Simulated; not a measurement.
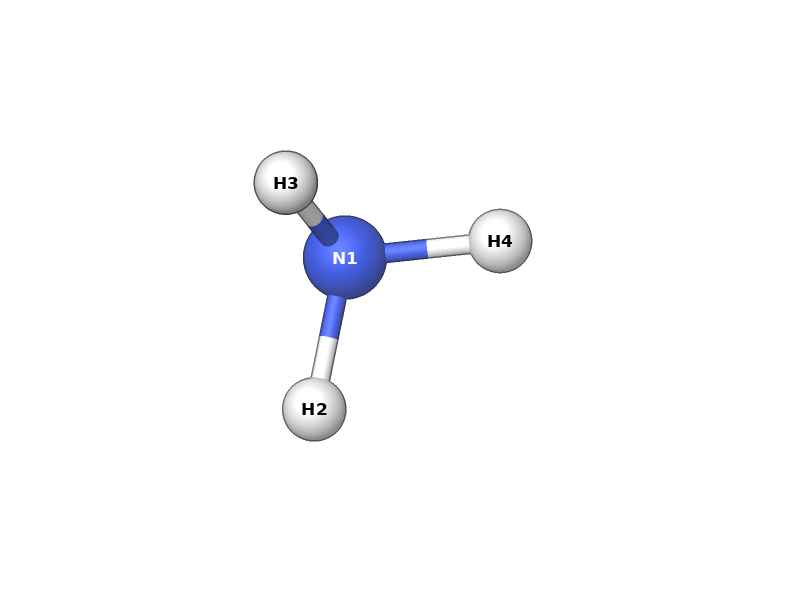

Atoms carry their numbers in the input. The geometry was computed by an optimisation with PBE0-D4/def2-TZVP.

Give these bond angles: H2–N1–H3.

| angle | degrees |
| --- | --- |
| H2–N1–H3 | 107.1 |

Timing: the PBE0-D4/def2-TZVP relaxation behind this (4 atoms in its input) took 0.8 s of wall time on 4 threads of Arm Neoverse V1. The host was shared, and the program was a development build.
